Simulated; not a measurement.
Nudged elastic band, with input and output: HfH$_{2}$OF$_{4}$

- system: HfH$_{2}$OF$_{4}$
- method: RKS PBE/def2-SVP

It belongs to a series of runs on one base structure; here: band between the two ends. Figures and captions count atoms from 1; the log counts them from 0 in places.

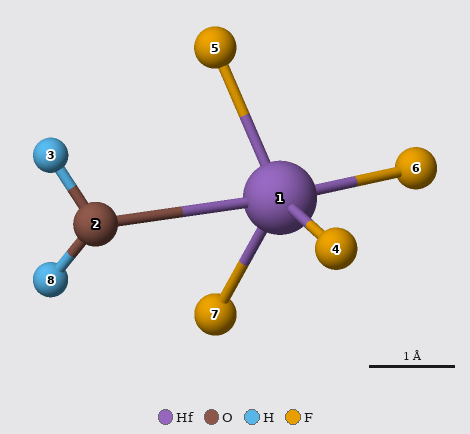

Fig. 1: The input geometry (ball-and-stick view, seen at a tilt; atoms are numbered from 1 in the order of the input). Sticks mark near contacts. Bond lengths as drawn: F–Hf 1.92 to 1.94 Å, Hf–O 2.38 Å and H–O 0.98 Å.

The input:
```yaml
crystal:
  periodic: [false, false, false]
  atoms:
    - { symbol: Hf, position_ang: [0.105846, -0.555543, -0.154264] }
    - { symbol: O, position_ang: [0.436686, 0.009561, 2.133216] }
    - { symbol: H, position_ang: [-0.294169, 0.525302, 2.525961] }
    - { symbol: F, position_ang: [1.687936, 0.469883, -0.538891] }
    - { symbol: F, position_ang: [-1.463058, 0.491392, 0.306216] }
    - { symbol: F, position_ang: [-0.425186, -1.175429, -1.893682] }
    - { symbol: F, position_ang: [0.421326, -2.263508, 0.713272] }
    - { symbol: H, position_ang: [0.583018, -0.759357, 2.717771] }
basis:
  gaussian: { orbitals: def2-SVP }
hamiltonian:
  xc: pbe
neb:
  order_check: false
  images: 5
  f_tol: 0.05
  max_iterations: 60
  final_atoms:
    - { symbol: Hf, position_ang: [0.45857009, -0.19585476, -0.0793181] }
    - { symbol: O, position_ang: [-0.45229746, -0.44965646, 2.10578994] }
    - { symbol: H, position_ang: [-1.28647515, -0.95621958, 2.14605411] }
    - { symbol: F, position_ang: [1.22773594, -0.30314012, -1.83713688] }
    - { symbol: F, position_ang: [0.2031658, 1.69773269, 0.14847976] }
    - { symbol: F, position_ang: [-1.16688228, -1.21521443, -0.37217276] }
    - { symbol: F, position_ang: [1.90854336, -0.96866489, 0.95532743] }
    - { symbol: H, position_ang: [0.1600387, -0.86668146, 2.74257549] }
  initial_path:
    images:
      - { positions_ang: [[0.105846, -0.555543, -0.154264], [0.436686, 0.009561, 2.133216], [-0.294169, 0.525302, 2.525961], [1.687936, 0.469883, -0.538891], [-1.463058, 0.491392, 0.306216], [-0.425186, -1.175429, -1.893682], [0.421326, -2.263508, 0.713272], [0.583018, -0.759357, 2.717771]] }
      - { positions_ang: [[0.05310142, -0.37622068, -0.10226318], [0.30189399, 0.00923719, 2.22884876], [-0.47740617, 0.24043664, 2.61456828], [1.72071573, 0.34660777, -0.60048458], [-1.34667115, 0.83591874, -0.00836171], [-0.58241434, -1.34995806, -1.46586668], [0.70779182, -2.08675237, 0.70651298], [0.67538769, -0.87696823, 2.43664512]] }
      - { positions_ang: [[0.00035685, -0.19689835, -0.05026236], [0.16710198, 0.00891337, 2.32448153], [-0.66064334, -0.04442872, 2.70317556], [1.75349546, 0.22333254, -0.66207815], [-1.23028431, 1.18044549, -0.32293942], [-0.73964267, -1.52448712, -1.03805136], [0.99425764, -1.90999674, 0.69975395], [0.76775739, -0.99457946, 2.15551924]] }
      - { positions_ang: [[-0.05238773, -0.01757603, 0.00173846], [0.03230997, 0.00858956, 2.42011429], [-0.84388051, -0.32929408, 2.79178285], [1.78627519, 0.1000573, -0.72367173], [-1.11389746, 1.52497223, -0.63751712], [-0.89687101, -1.69901617, -0.61023603], [1.28072346, -1.73324111, 0.69299493], [0.86012708, -1.11219069, 1.87439335]] }
      - { positions_ang: [[0.11793154, -0.07700228, -0.02528039], [-0.12922584, -0.14415911, 2.31533951], [-0.99141205, -0.53826925, 2.57653993], [1.60009544, -0.03434184, -1.09482678], [-0.67487637, 1.58255905, -0.37551816], [-0.98687476, -1.53774892, -0.53088161], [1.48999676, -1.47838237, 0.7804391], [0.62676429, -1.03035428, 2.1637874]] }
      - { positions_ang: [[0.28825081, -0.13642852, -0.05229925], [-0.29076165, -0.29690778, 2.21056472], [-1.1389436, -0.74724441, 2.36129702], [1.41391569, -0.16874098, -1.46598183], [-0.23585529, 1.64014587, -0.1135192], [-1.07687852, -1.37648168, -0.45152718], [1.69927006, -1.22352363, 0.86788327], [0.3934015, -0.94851787, 2.45318145]] }
      - { positions_ang: [[0.45857009, -0.19585476, -0.0793181], [-0.45229746, -0.44965646, 2.10578994], [-1.28647515, -0.95621958, 2.14605411], [1.22773594, -0.30314012, -1.83713688], [0.2031658, 1.69773269, 0.14847976], [-1.16688228, -1.21521443, -0.37217276], [1.90854336, -0.96866489, 0.95532743], [0.1600387, -0.86668146, 2.74257549]] }
```

Launch command:
```bash
dft run input.yaml --threads 2 --pin off --max-ram 3072MiB --backend cpu --events-out ev --progress --plain --runs-dir out
```

Output:
```
Engine: dft, aarch64-unknown-linux-gnu
Functional definition: PBE
  parameter kappa = 0.804
  parameter beta = 0.06672455060314922
  exchange = pbe_x(kappa = kappa, mu = beta*pi^2/3)
  correlation = pbe_c(beta = beta)
1165 factors; their error is unknown
mean field evaluation 1: about -14231.4261 eV, gradient 8.2e1 eV
mean field evaluation 2: about -14161.9749 eV, gradient 2.2e2 eV
mean field evaluation 4: about -14241.8601 eV, gradient 1.4e1 eV
mean field evaluation 8: about -14242.1766 eV, gradient 2.4e-1 eV
mean field evaluation 16: about -14242.0849 eV, gradient 2.1e-3 eV
mean field -14242.08493296 eV, -523.3869676545 hartree, gradient 2.5e-5 eV, S^2 0.000000; 0 other end points of the search recorded, 0 dependent functions left out
the calculation of the forces begins
reference -14242.08500841 eV, -523.3869704271 hartree; 29, 29 occupied and 83, 83 virtual orbitals, 1165 factors
1165 factors; their error is unknown
mean field evaluation 32: about -14242.0850 eV, gradient 1.0e-1 eV
mean field -14242.08499196 eV, -523.3869698227 hartree, gradient 4.2e-5 eV, S^2 0.000000; 0 other end points of the search recorded, 0 dependent functions left out
[... from here on the field's lines of each further geometry are left out, up to the last ...]
NEB iter   1: max|band force component| = 5.241e0 eV/Å  barrier→ = 2.9983 eV  barrier← = 2.9983 eV  Δτ_max = 0.2000 Å  (199 SCF iters)
NEB iter   2: max|band force component| = 2.203e0 eV/Å  barrier→ = 1.7865 eV  barrier← = 1.7865 eV  Δτ_max = 0.2000 Å  (167 SCF iters)
NEB iter   3: max|band force component| = 8.452e-1 eV/Å  barrier→ = 0.9417 eV  barrier← = 0.9418 eV  Δτ_max = 0.1955 Å  (171 SCF iters)
NEB iter   4: max|band force component| = 5.514e-1 eV/Å  barrier→ = 0.7341 eV  barrier← = 0.7342 eV  Δτ_max = 0.2000 Å  (169 SCF iters)
NEB iter   5: max|band force component| = 7.669e-1 eV/Å  barrier→ = 0.6005 eV  barrier← = 0.6006 eV  Δτ_max = 0.1010 Å  (165 SCF iters)
NEB iter   6: max|band force component| = 9.234e-1 eV/Å  barrier→ = 0.4707 eV  barrier← = 0.4708 eV  Δτ_max = 0.0503 Å  (156 SCF iters)
NEB iter   7: max|band force component| = 7.300e-1 eV/Å  barrier→ = 0.3943 eV  barrier← = 0.3944 eV  Δτ_max = 0.0984 Å  (153 SCF iters)
NEB iter   8: max|band force component| = 9.672e-1 eV/Å  barrier→ = 0.3118 eV  barrier← = 0.3119 eV  Δτ_max = 0.0505 Å  (151 SCF iters)
NEB iter   9: max|band force component| = 4.491e-1 eV/Å  barrier→ = 0.2630 eV  barrier← = 0.2631 eV  CI = image 3  Δτ_max = 0.1003 Å  (147 SCF iters)
NEB iter  10: max|band force component| = 3.542e-1 eV/Å  barrier→ = 0.2168 eV  barrier← = 0.2168 eV  CI = image 3  Δτ_max = 0.1857 Å  (152 SCF iters)
NEB iter  11: max|band force component| = 3.799e-1 eV/Å  barrier→ = 0.1544 eV  barrier← = 0.1545 eV  CI = image 3  Δτ_max = 0.1002 Å  (155 SCF iters)
NEB iter  12: max|band force component| = 8.786e-1 eV/Å  barrier→ = 0.1424 eV  barrier← = 0.1425 eV  CI = image 3  Δτ_max = 0.0502 Å  (151 SCF iters)
NEB iter  13: max|band force component| = 3.206e-1 eV/Å  barrier→ = 0.1357 eV  barrier← = 0.1358 eV  CI = image 3  Δτ_max = 0.1005 Å  (147 SCF iters)
NEB iter  14: max|band force component| = 2.226e-1 eV/Å  barrier→ = 0.1293 eV  barrier← = 0.1294 eV  CI = image 3  Δτ_max = 0.1006 Å  (146 SCF iters)
NEB iter  15: max|band force component| = 1.689e-1 eV/Å  barrier→ = 0.1270 eV  barrier← = 0.1270 eV  CI = image 3  Δτ_max = 0.1008 Å  (148 SCF iters)
NEB iter  16: max|band force component| = 1.549e-1 eV/Å  barrier→ = 0.1286 eV  barrier← = 0.1286 eV  CI = image 3  Δτ_max = 0.0845 Å  (149 SCF iters)
NEB iter  17: max|band force component| = 8.867e-2 eV/Å  barrier→ = 0.1293 eV  barrier← = 0.1294 eV  CI = image 3  Δτ_max = 0.0143 Å  (146 SCF iters)
NEB iter  18: max|band force component| = 6.135e-2 eV/Å  barrier→ = 0.1287 eV  barrier← = 0.1287 eV  CI = image 3  Δτ_max = 0.0979 Å  (152 SCF iters)
NEB iter  19: max|band force component| = 7.596e-2 eV/Å  barrier→ = 0.1282 eV  barrier← = 0.1282 eV  CI = image 3  Δτ_max = 0.0490 Å  (147 SCF iters)
NEB iter  20: max|band force component| = 8.321e-2 eV/Å  barrier→ = 0.1280 eV  barrier← = 0.1280 eV  CI = image 3  Δτ_max = 0.0250 Å  (149 SCF iters)
NEB iter  21: max|band force component| = 6.070e-2 eV/Å  barrier→ = 0.1279 eV  barrier← = 0.1279 eV  CI = image 3  Δτ_max = 0.0251 Å  (152 SCF iters)
the calculation of the forces begins
reference -14242.07474841 eV, -523.3865933790 hartree; 29, 29 occupied and 83, 83 virtual orbitals, 1165 factors
1165 factors; their error is unknown
mean field evaluation 1024: about -14241.9571 eV, gradient 2.5e-3 eV
mean field -14241.95709804 eV, -523.3822698077 hartree, gradient 6.7e-6 eV, S^2 0.000000; 1 other end points of the search recorded, 0 dependent functions left out
the calculation of the forces begins
reference -14241.95717243 eV, -523.3822725416 hartree; 29, 29 occupied and 83, 83 virtual orbitals, 1165 factors
NEB iter  22: max|band force component| = 1.790e-2 eV/Å  barrier→ = 0.1278 eV  barrier← = 0.1279 eV  CI = image 3  Δτ_max = 0.0000 Å  (403 SCF iters)
```

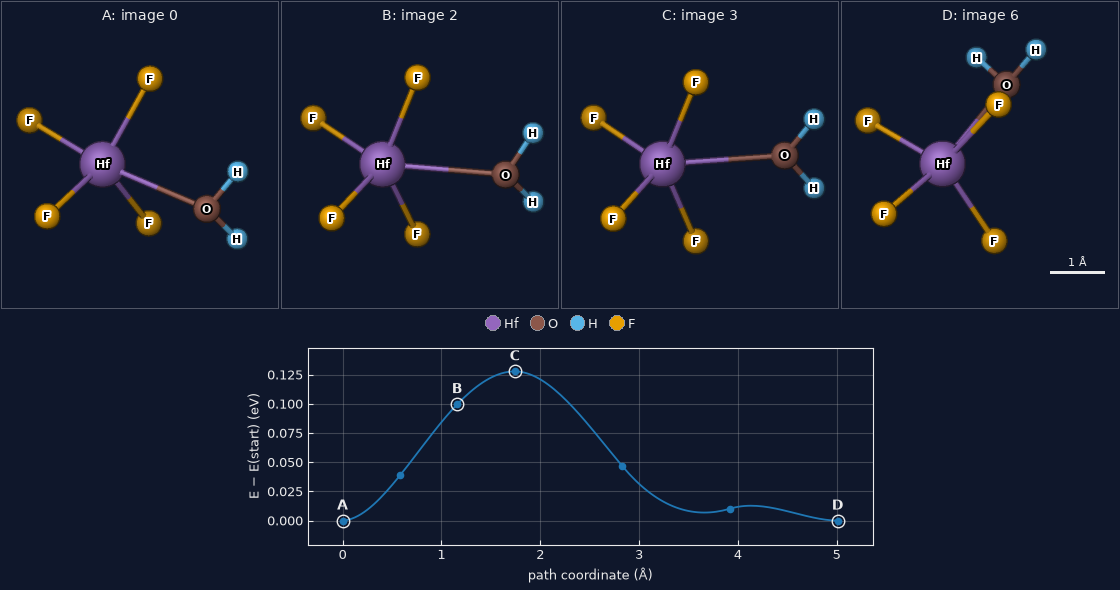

Fig. 2: Images of the last band (counted from 0; ball-and-stick, seen at a tilt) above the energy along the path; the line is a cubic interpolation that uses the forces. The highest image is number 3, 0.128 eV above the start and 0.128 eV above the end (the climbing image); start and end have the same energy. The path is 5.01 Å long. The band converged in 22 iterations.

```
Total energy: -14241.95717243 eV, -523.3822725416 hartree
Atom 0 at     0.231546    -0.475944    -0.143675 Å, force     0.001457     0.000517     0.001201 eV/Å
Atom 1 at    -0.036683    -0.301615     2.128618 Å, force    -0.000389     0.001970     0.002553 eV/Å
Atom 2 at    -0.605620     0.358265     2.567242 Å, force    -0.002417     0.001576    -0.003020 eV/Å
Atom 3 at     1.556524     0.455678    -1.172593 Å, force     0.000261     0.000182    -0.000882 eV/Å
Atom 4 at    -1.024032     0.979917     0.228606 Å, force    -0.000483     0.000359     0.000537 eV/Å
Atom 5 at    -0.831935    -1.573774    -1.304004 Å, force    -0.000544    -0.000526     0.000293 eV/Å
Atom 6 at     1.341332    -1.835762     0.724893 Å, force    -0.000275    -0.000250    -0.000070 eV/Å
Atom 7 at     0.421268    -0.864465     2.780511 Å, force     0.002389    -0.003828    -0.000613 eV/Å
Dipole moment:    -0.133855     0.094144     1.175173 e Å
this run last wrote the band of iteration 22 to [file]
```

The last band as extended XYZ (Å, eV, eV/Å):
```
8
Properties=species:S:1:pos:R:3:forces:R:3 image=0 energy=-14242.08493
Hf    0.1058   -0.5555   -0.1543    0.0010   0.0010  -0.0017
O     0.4367    0.0096    2.1332   -0.0015   0.0003   0.0056
H    -0.2942    0.5253    2.5260    0.0001   0.0046   0.0004
F     1.6879    0.4699   -0.5389   -0.0005   0.0000   0.0022
F    -1.4631    0.4914    0.3062   -0.0012  -0.0013   0.0003
F    -0.4252   -1.1754   -1.8937   -0.0008  -0.0021  -0.0083
F     0.4213   -2.2635    0.7133   -0.0019  -0.0008   0.0005
H     0.5830   -0.7594    2.7178    0.0047  -0.0018   0.0010
8
Properties=species:S:1:pos:R:3:forces:R:3 image=1 energy=-14242.04625
Hf    0.1772   -0.5060   -0.1434   -0.0086  -0.0078  -0.0003
O     0.3300   -0.0492    2.1609    0.0303   0.0208   0.0026
H    -0.4354    0.4391    2.5227    0.0192   0.0116  -0.0066
F     1.7087    0.4853   -0.7474   -0.0002   0.0051   0.0342
F    -1.3073    0.6786    0.2921   -0.0355  -0.0389   0.0071
F    -0.5976   -1.2937   -1.7139    0.0264   0.0138  -0.0337
F     0.7061   -2.1682    0.7259   -0.0496  -0.0185   0.0029
H     0.4707   -0.8435    2.7126    0.0179   0.0139  -0.0060
8
Properties=species:S:1:pos:R:3:forces:R:3 image=2 energy=-14241.98520
Hf    0.2212   -0.4794   -0.1399   -0.0019  -0.0058   0.0015
O     0.1701   -0.1432    2.1512    0.0365   0.0269   0.0050
H    -0.5509    0.3831    2.5467    0.0078   0.0065  -0.0050
F     1.6593    0.4898   -0.9637    0.0050   0.0079   0.0245
F    -1.1704    0.8374    0.2499   -0.0335  -0.0291   0.0031
F    -0.7290   -1.4356   -1.5058    0.0163   0.0086  -0.0241
F     1.0356   -2.0333    0.7243   -0.0386  -0.0221  -0.0006
H     0.4166   -0.8765    2.7469    0.0084   0.0071  -0.0043
8
Properties=species:S:1:pos:R:3:forces:R:3 image=3 energy=-14241.95710
Hf    0.2315   -0.4759   -0.1437    0.0015   0.0005   0.0012
O    -0.0367   -0.3016    2.1286   -0.0004   0.0020   0.0026
H    -0.6056    0.3583    2.5672   -0.0024   0.0016  -0.0030
F     1.5565    0.4557   -1.1726    0.0003   0.0002  -0.0009
F    -1.0240    0.9799    0.2286   -0.0005   0.0004   0.0005
F    -0.8319   -1.5738   -1.3040   -0.0005  -0.0005   0.0003
F     1.3413   -1.8358    0.7249   -0.0003  -0.0003  -0.0001
H     0.4213   -0.8645    2.7805    0.0024  -0.0038  -0.0006
8
Properties=species:S:1:pos:R:3:forces:R:3 image=4 energy=-14242.03831
Hf    0.3007   -0.4256   -0.1326    0.0087   0.0038   0.0009
O    -0.3908   -0.5898    2.1058   -0.0372  -0.0310  -0.0038
H    -0.7363    0.2394    2.4902   -0.0122  -0.0133  -0.0065
F     1.4207    0.2602   -1.5334   -0.0138  -0.0186  -0.0366
F    -0.5793    1.2553    0.3147    0.0459   0.0302   0.0119
F    -0.9332   -1.6362   -0.9714   -0.0114  -0.0036   0.0330
F     1.6879   -1.4071    0.8234    0.0341   0.0440   0.0069
H     0.2827   -0.9538    2.7130   -0.0140  -0.0115  -0.0058
8
Properties=species:S:1:pos:R:3:forces:R:3 image=5 energy=-14242.07467
Hf    0.4152   -0.3136   -0.1339   -0.0013  -0.0066  -0.0133
O    -0.4392   -0.7091    2.0501    0.0021   0.0058   0.0185
H    -1.1583   -0.2166    2.4876    0.0060   0.0066  -0.0081
F     1.2856   -0.0473   -1.8260    0.0041   0.0081   0.0138
F    -0.1562    1.4899    0.2649   -0.0129  -0.0078   0.0132
F    -1.0197   -1.4933   -0.6496    0.0006  -0.0049  -0.0130
F     1.9057   -1.0366    0.8808   -0.0122  -0.0154   0.0073
H     0.2193   -0.9311    2.7356    0.0136   0.0142  -0.0185
8
Properties=species:S:1:pos:R:3:forces:R:3 image=6 energy=-14242.08499
Hf    0.4586   -0.1959   -0.0793    0.0013   0.0023  -0.0016
O    -0.4523   -0.4497    2.1058    0.0005  -0.0014  -0.0011
H    -1.2865   -0.9562    2.1461   -0.0041  -0.0010  -0.0010
F     1.2277   -0.3031   -1.8371   -0.0010  -0.0002   0.0003
F     0.2032    1.6977    0.1485    0.0009  -0.0007   0.0001
F    -1.1669   -1.2152   -0.3722   -0.0003  -0.0004   0.0002
F     1.9085   -0.9687    0.9553    0.0000   0.0000  -0.0001
H     0.1600   -0.8667    2.7426    0.0027   0.0014   0.0032
```

Results in brief:

| quantity | value |
| --- | --- |
| outcome | converged |
| highest image above the start | 0.128 eV |
| highest image above the end | 0.128 eV |
| hardware | 2 threads of Arm Neoverse V2, 24 GiB of memory available, shared host |
| wall time | 4.8 min (CPU time 9.3 min) |
| peak memory | 0.21 GiB |

Notes:

Whether the highest image is a saddle point, and of what order, was not checked.
